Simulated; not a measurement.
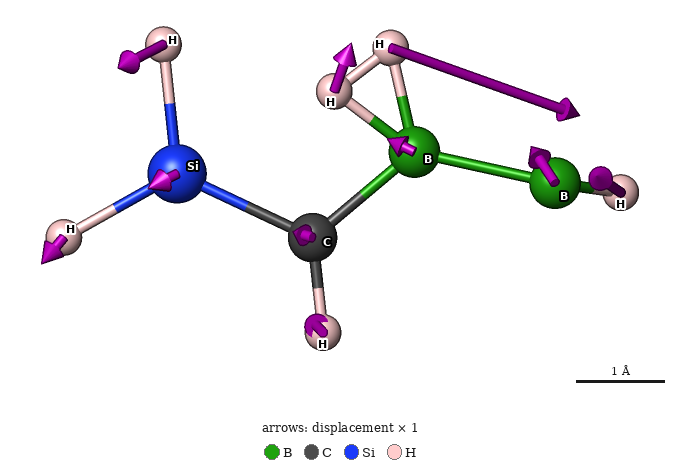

A relaxation of CH6B2Si. The starting structure is drawn; purple arrows show the displacements, at their true length. The two geometries are superimposed by the best rigid fit.

A ball-and-stick model, seen face on.



Method: RKS PBE-D4/def2-SVP. Set-up: force threshold 0.03 eV/Å; at most 250 steps.

Describe the change and its energy.

Answer. An H atom moves most after the best rigid fit: 2.62 Å. Largest moves by element: H 2.62 Å, B 0.68 Å, Si 0.43 Å, C 0.33 Å. Near-neighbour distances that change, for instance: H–H 0.823 → 3.180 Å, B–H 1.214 → 2.531 Å, B–H 2.429 → 1.223 Å, H–Si 2.066 → 2.899 Å. New bonds form, among them: B–H (2.43 → 1.22 Å). Bonds break, among them: H–H (0.82 → 3.18 Å). Among the angles between lasting bonds that change: C–B–H 77.9° → 116.9°, B–B–H 152.4° → 113.4°. After 25 geometry steps the energy has fallen by 4.392 eV. Largest force component: 5.1 eV/Å at the start, 0.019 eV/Å at the end.

Cost: a run of the calculation behind this (10 atoms in its input) took 67 s (wall time) on 2 threads of Intel Xeon Platinum 8259CL. The command was `dft run in.yaml --threads 2 --pin off --events-out ev --progress --plain --max-ram 4352MiB`. The host was shared with other jobs. The program was a development build.
